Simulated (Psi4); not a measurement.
# C2H2FSi (SMILES C#C[SiH]F) at UTPSS/def2-SVPD

What is the vertical doublet–quartet gap of C2H2FSi at UTPSS/def2-SVPD? 

Program for the calculation: Psi4 1.11.

2 further runs of the same task are left out: 2 set aside as unsound or not needed.

### 1 The system as given

C2H2FSi: 6 atoms, total charge 0, spin state doublet. SMILES: `C#C[SiH]F`. The shape is that of a PBE0-D4/def2-TZVP optimisation.

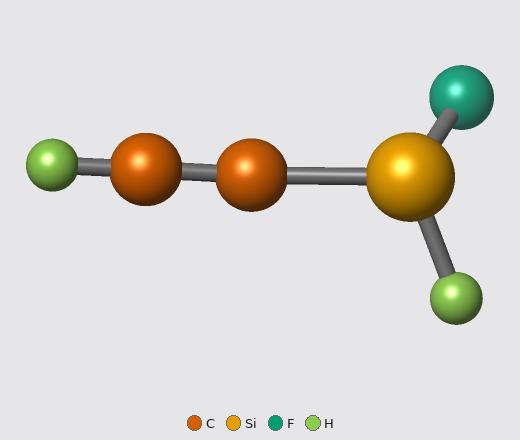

The structure, seen from a chosen angle (carbon orange, silicon amber, fluorine teal, hydrogen green).

### 2 Energy and forces at UTPSS/def2-SVPD

File calc.inp:

```
memory 1.6 GB

molecule system {
  0 2
  C      0.22317666    -1.28501376    -3.03433324
  C      0.22752303    -0.40383447    -0.92615477
  Si     0.63929435     0.88193518     2.20871189
  F     -0.90328909    -0.77913408     4.20804213
  H      0.18953953    -2.05828969    -4.89495758
  H     -0.29687597     3.52320539     2.35138622
  units au
  symmetry c1
}

set reference uks
set puream true
set e_convergence 1e-09
set d_convergence 1e-08
set scf_type pk
set dft_radial_points 99
set dft_spherical_points 590
set maxiter 200

e_tot, wfn = gradient("tpss/def2-SVPD", return_wfn=True)
oeprop(wfn, "LOWDIN_CHARGES", "MAYER_INDICES", "WIBERG_LOWDIN_INDICES", title="TPSS")
```

Run with:

```console
$ psi4 -i calc.inp -o calc.out -n 1
```

calc.out:

```text
Psi4 1.11 release

gradient() will perform analytic gradient computation.

   => Loading Basis Set <=

    Name: DEF2-SVPD
    Role: ORBITAL
    Keyword: BASIS

         ---------------------------------------------------------
                                   SCF
                              UKS Reference
                        1 Threads,   1525 MiB Core
         ---------------------------------------------------------

  ==> Geometry <==

    Molecular point group: c1
    Full point group: C1

    Geometry (in Bohr), charge = 0, multiplicity = 2:

       Center              X                  Y                   Z               Mass
    ------------   -----------------  -----------------  -----------------  -----------------
         C            0.140636862504    -1.162830612068    -4.289964010890    12.000000000000
         C            0.144983232504    -0.281651322068    -2.181785540890    12.000000000000
         SI           0.556754552504     1.004118327932     0.953081119110    27.976926534650
         F           -0.985828887496    -0.656950932068     2.952411359110    18.998403162730
         H            0.106999732504    -1.936106542068    -6.150588350890     1.007825032230
         H           -0.379415767496     3.645388537932     1.095755449110     1.007825032230

  Running in c1 symmetry.

  Rotational constants: A =      0.73453  B =      0.11372  C =      0.09993 [cm^-1]
  Rotational constants: A =  22020.64826  B =   3409.35330  C =   2995.86340 [MHz]
  Nuclear repulsion =  130.576000817599208

  Charge       = 0
  Multiplicity = 2
  Electrons    = 37
  Nalpha       = 19
  Nbeta        = 18

  ==> Algorithm <==

  SCF Algorithm Type is PK.
  DIIS enabled.
  MOM disabled.
  Fractional occupation disabled.
  Guess Type is SAD.
  Energy threshold   = 1.00e-09
  Density threshold  = 1.00e-08
  Integral threshold = 1.00e-12

  ==> Primary Basis <==

  Basis Set: DEF2-SVPD
    Blend: DEF2-SVPD
    Number of shells: 43
    Number of basis functions: 103
    Number of Cartesian functions: 111
    Spherical Harmonics?: true
    Max angular momentum: 2

  ==> DFT Potential <==

   => LibXC <=

    Version 7.1.2

   => Composite Functional: TPSS <=

    TPSS Meta-GGA XC Functional

    Deriv               =              1
    GGA                 =           TRUE
    Meta                =           TRUE

    Exchange Hybrid     =          FALSE
    MP2 Hybrid          =          FALSE

   => Exchange Functionals <=

    1.0000   XC_MGGA_X_TPSS

   => Correlation Functionals <=

    1.0000   XC_MGGA_C_TPSS

   => LibXC Density Thresholds  <==

    XC_MGGA_C_TPSS:  1.00E-15
    XC_MGGA_X_TPSS:  1.00E-15

   => Molecular Quadrature <=

    Radial Scheme          =       TREUTLER
    Pruning Scheme         =           NONE
    Nuclear Scheme         =       TREUTLER

    Blocking Scheme        =         OCTREE
    BS radius alpha        =              1
    Pruning alpha          =              1
    Radial Points          =             99
    Spherical Points       =            590
    Total Points           =         338034
    Total Blocks           =           2500
    Max Points             =            256
    Max Functions          =            101
    Weights Tolerance      =       1.00E-15

  ==> Integral Setup <==

  Using in-core PK algorithm.
   Calculation information:
      Number of atoms:                   6
      Number of AO shells:              43
      Number of primitives:             75
      Number of atomic orbitals:       111
      Number of basis functions:       103

      Integral cutoff                 1.00e-12
      Number of threads:                 1

  Performing in-core PK
  Using 28692092 doubles for integral storage.
  We computed 418945 shell quartets total.
  Whereas there are 447931 unique shell quartets.

  ==> DiskJK: Disk-Based J/K Matrices <==

    J tasked:                  Yes
    K tasked:                   No
    wK tasked:                  No
    Memory [MiB]:              858
    Schwarz Cutoff:          1E-12

  Cached 12.5% of DFT collocation blocks in 0.254 [GiB].

  Minimum eigenvalue in the overlap matrix is 4.2259015094E-05.
  Reciprocal condition number of the overlap matrix is 5.8873050824E-06.
    Using symmetric orthogonalization.

  ==> Pre-Iterations <==

  SCF Guess: Superposition of Atomic Densities via on-the-fly atomic UHF (no occupation information).

   -------------------------
    Irrep   Nso     Nmo
   -------------------------
     A        103     103
   -------------------------
    Total     103     103
   -------------------------

  ==> Iterations <==

                        Total Energy        Delta E     RMS |[F,P]|

   @UKS iter SAD:  -465.97161193648901   -4.65972e+02   0.00000e+00
   @UKS iter   1:  -466.16746443940366   -1.95853e-01   7.48657e-03 DIIS/ADIIS
   @UKS iter   2:  -464.46538034653815    1.70208e+00   1.59425e-02 DIIS/ADIIS
   @UKS iter   3:  -466.43007269465068   -1.96469e+00   3.65792e-03 DIIS/ADIIS
   @UKS iter   4:  -466.41534816157912    1.47245e-02   4.11432e-03 DIIS/ADIIS
   @UKS iter   5:  -466.51479281560836   -9.94447e-02   9.40975e-04 DIIS/ADIIS
   @UKS iter   6:  -466.51884639240916   -4.05358e-03   3.82360e-04 DIIS/ADIIS
   @UKS iter   7:  -466.51954914250251   -7.02750e-04   7.34568e-05 DIIS
   @UKS iter   8:  -466.51957573024185   -2.65877e-05   1.36145e-05 DIIS
   @UKS iter   9:  -466.51957755055139   -1.82031e-06   4.17809e-06 DIIS
   @UKS iter  10:  -466.51957783190250   -2.81351e-07   1.77124e-06 DIIS
   @UKS iter  11:  -466.51957791864567   -8.67432e-08   8.22726e-07 DIIS
   @UKS iter  12:  -466.51957794208744   -2.34418e-08   3.29755e-07 DIIS
   @UKS iter  13:  -466.51957794520058   -3.11314e-09   1.00754e-07 DIIS
   @UKS iter  14:  -466.51957794536139   -1.60810e-10   3.76561e-08 DIIS
   @UKS iter  15:  -466.51957794537452   -1.31308e-11   2.49532e-08 DIIS
   @UKS iter  16:  -466.51957794537884   -4.32010e-12   8.30853e-09 DIIS
  Energy and wave function converged.
[... 8 lines left out ...]
   @Spin Contamination Metric:   3.569817179E-03
   @S^2 Expected:                7.500000000E-01
   @S^2 Observed:                7.535698172E-01
   @S   Expected:                5.000000000E-01
   @S   Observed:                5.000000000E-01
[... 40 lines left out ...]
    Final Occupation by Irrep:
[... 6 lines left out ...]
  @UKS Final Energy:  -466.51957794537884
[... 3 lines left out ...]
    Nuclear Repulsion Energy =            130.5760008175992084
    One-Electron Energy =                -902.6206096583474618
    Two-Electron Energy =                 348.4630399997443533
    DFT Exchange-Correlation Energy =     -42.9380091043749843
    Empirical Dispersion Energy =           0.0000000000000000
    VV10 Nonlocal Energy =                  0.0000000000000000
    Total Energy =                       -466.5195779453788418
[... 23 lines left out ...]
 Dipole X            :         -0.1598169            0.3634083            0.2035914
 Dipole Y            :         -1.0604823            1.1874886            0.1270063
 Dipole Z            :          3.3581136           -3.9704923           -0.6123787
[... 92 lines left out ...]
    Weights Tolerance      =       1.00E-15
[... 11 lines left out ...]
	total time  =         13 seconds =       0.22 minutes

Properties will be evaluated at   0.000000,   0.000000,   0.000000 [a0]

Properties computed using the TPSS density matrix

  Lowdin Charges: (a.u.)
   Center  Symbol    Alpha    Beta     Spin     Total
       1     C     2.99608  2.90141  0.09468  0.10251
       2     C     3.16813  3.08226  0.08586 -0.25039
       3    SI     6.89923  6.28697  0.61226  0.81381
       4     F     4.78782  4.67601  0.11181 -0.46383
       5     H     0.54358  0.53847  0.00512 -0.08205
       6     H     0.60516  0.51488  0.09028 -0.12004

  Total alpha = 19.00000, Total beta = 18.00000, Total charge =  0.00000

  Mayer Bond Indices:

  Total Bond Index:
  Irrep: 1 Size: 6 x 6

                 1                   2                   3                   4                   5

    1     0.00000000000000     0.22904600683809     0.12052873177262     0.00698770839997     1.18711587425262
    2     0.22904600683809     0.00000000000000     1.05979700585515    -0.01117224177628    -0.31277924783126
    3     0.12052873177262     1.05979700585515     0.00000000000000     0.86567112742964     0.01062164224223
    4     0.00698770839997    -0.01117224177628     0.86567112742964     0.00000000000000     0.00214586082181
    5     1.18711587425262    -0.31277924783126     0.01062164224223     0.00214586082181     0.00000000000000
    6     0.00917806626139    -0.00985774085469     0.94785017107741     0.05785195841590     0.00306585694780

                 6

    1     0.00917806626139
    2    -0.00985774085469
    3     0.94785017107741
    4     0.05785195841590
    5     0.00306585694780
    6     0.00000000000000

  Alpha Contribution:
  Irrep: 1 Size: 6 x 6

                 1                   2                   3                   4                   5

    1     0.00000000000000     0.10273562611097     0.04464189035484     0.00185634141751     0.59920465880246
    2     0.10273562611097     0.00000000000000     0.52488766183784    -0.00998544792177    -0.15503047761352
    3     0.04464189035484     0.52488766183784     0.00000000000000     0.40822731747025     0.00900554953011
    4     0.00185634141751    -0.00998544792177     0.40822731747025     0.00000000000000     0.00055129520975
    5     0.59920465880246    -0.15503047761352     0.00900554953011     0.00055129520975     0.00000000000000
    6     0.00826678701937    -0.00325863646331     0.46490989778896     0.02536242134767     0.00208526917946

                 6

    1     0.00826678701937
    2    -0.00325863646331
    3     0.46490989778896
    4     0.02536242134767
    5     0.00208526917946
    6     0.00000000000000

  Beta Contribution:
  Irrep: 1 Size: 6 x 6

                 1                   2                   3                   4                   5

    1     0.00000000000000     0.12631038072712     0.07588684141778     0.00513136698246     0.58791121545016
    2     0.12631038072712     0.00000000000000     0.53490934401731    -0.00118679385451    -0.15774877021774
    3     0.07588684141778     0.53490934401731     0.00000000000000     0.45744380995939     0.00161609271212
    4     0.00513136698246    -0.00118679385451     0.45744380995939     0.00000000000000     0.00159456561206
    5     0.58791121545016    -0.15774877021774     0.00161609271212     0.00159456561206     0.00000000000000
    6     0.00091127924202    -0.00659910439137     0.48294027328844     0.03248953706824     0.00098058776834

                 6

    1     0.00091127924202
    2    -0.00659910439137
    3     0.48294027328844
    4     0.03248953706824
    5     0.00098058776834
    6     0.00000000000000

  Atomic Valences:

 #  #
 Irrep: 1
      1:    1.552856387524700
      2:    0.955033782231015
      3:    3.004468678377058
      4:    0.921484413291044
      5:    0.890169986433210
      6:    1.008088311847815

  Wiberg Bond Indices using Orthogonal Lowdin Orbitals:

  Total Bond Index:
  Irrep: 1 Size: 6 x 6

                 1                   2                   3                   4                   5

    1     0.00000000000000     2.81471816700633     0.39436519933208     0.04033339071157     1.06191461756115
    2     2.81471816700633     0.00000000000000     1.24932255400251     0.22535639959800     0.35422368374868
    3     0.39436519933208     1.24932255400251     0.00000000000000     1.64985787454639     0.02963445389429
    4     0.04033339071157     0.22535639959800     1.64985787454639     0.00000000000000     0.00337567840025
    5     1.06191461756115     0.35422368374868     0.02963445389429     0.00337567840025     0.00000000000000
    6     0.02636587779359     0.16426964024634     0.95375452825467     0.16569018980687     0.00239355906553

                 6

    1     0.02636587779359
    2     0.16426964024634
    3     0.95375452825467
    4     0.16569018980687
    5     0.00239355906553
    6     0.00000000000000

  Alpha Contribution:
  Irrep: 1 Size: 6 x 6

                 1                   2                   3                   4                   5

    1     0.00000000000000     1.42300668202776     0.19728540477968     0.01900152927607     0.53713655784047
    2     1.42300668202776     0.00000000000000     0.69107619713387     0.11656866063661     0.17793480331216
    3     0.19728540477968     0.69107619713387     0.00000000000000     0.86645490999327     0.01443136566905
    4     0.01900152927607     0.11656866063661     0.86645490999327     0.00000000000000     0.00156064860261
    5     0.53713655784047     0.17793480331216     0.01443136566905     0.00156064860261     0.00000000000000
    6     0.01511313092534     0.09016370787437     0.52159579871943     0.08618417660221     0.00128278680225

                 6

    1     0.01511313092534
    2     0.09016370787437
    3     0.52159579871943
    4     0.08618417660221
    5     0.00128278680225
    6     0.00000000000000

  Beta Contribution:
  Irrep: 1 Size: 6 x 6

                 1                   2                   3                   4                   5

    1     0.00000000000000     1.39171148497857     0.19707979455241     0.02133186143550     0.52477805972068
    2     1.39171148497857     0.00000000000000     0.55824635686864     0.10878773896140     0.17628888043651
    3     0.19707979455241     0.55824635686864     0.00000000000000     0.78340296455312     0.01520308822524
    4     0.02133186143550     0.10878773896140     0.78340296455312     0.00000000000000     0.00181502979764
    5     0.52477805972068     0.17628888043651     0.01520308822524     0.00181502979764     0.00000000000000
    6     0.01125274686826     0.07410593237197     0.43215872953524     0.07950601320466     0.00111077226328

                 6

    1     0.01125274686826
    2     0.07410593237197
    3     0.43215872953524
    4     0.07950601320466
    5     0.00111077226328
    6     0.00000000000000

  Atomic Valences:

 #  #
 Irrep: 1
      1:    4.337697252404728
      2:    4.807890444601860
      3:    4.276934610029934
      4:    2.084613533063081
      5:    1.451541992669889
      6:    1.312473795167004

    Psi4 run time: 0:02:00.82
```

Wall time 2 min (1 thread of AMD EPYC 7R43 (Zen 3), shared host); peak memory 0.7 GiB.

[end of part 1 of 2]
